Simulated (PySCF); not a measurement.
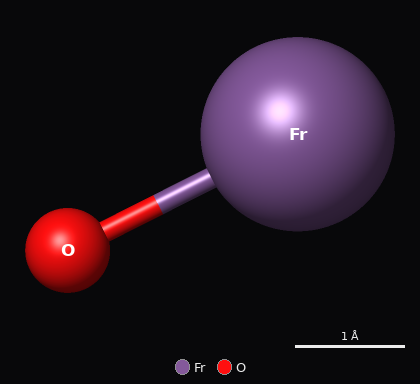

A diatomic species, drawn at its CCSD(T)/cc-pVTZ-DK/X2C (UHF) bond length. State: neutral, doublet. Singly occupied orbitals: σ↑. Program: PySCF 2.14.0; spin-free X2C-1e, Gaussian nucleus.

Give the equilibrium distance, the harmonic wavenumber and the dissociation energy to ground-configuration atoms with CCSD(T)/cc-pVTZ-DK/X2C (UHF); LC-wPBE/cc-pVTZ-DK/X2C (UKS); MP2/cc-pVTZ-DK/X2C (UHF); PBE/cc-pVTZ-DK/X2C (UKS); PBE0/cc-pVTZ-DK/X2C (UKS); PW91/cc-pVTZ-DK/X2C (UKS); SCS-MP2/cc-pVTZ-DK/X2C (UHF).

The species is FrO.

```csv
level,r_e (Å),ω_e (cm⁻¹),D_e (eV)
CCSD(T)/cc-pVTZ-DK/X2C (UHF),2.377,357,2.73
LC-wPBE/cc-pVTZ-DK/X2C (UKS),2.370,358,4.55
MP2/cc-pVTZ-DK/X2C (UHF),2.377,359,2.82
PBE/cc-pVTZ-DK/X2C (UKS),2.327,354,4.71
PBE0/cc-pVTZ-DK/X2C (UKS),2.351,360,3.97
PW91/cc-pVTZ-DK/X2C (UKS),2.326,357,4.56
SCS-MP2/cc-pVTZ-DK/X2C (UHF),2.400,354,2.79
```
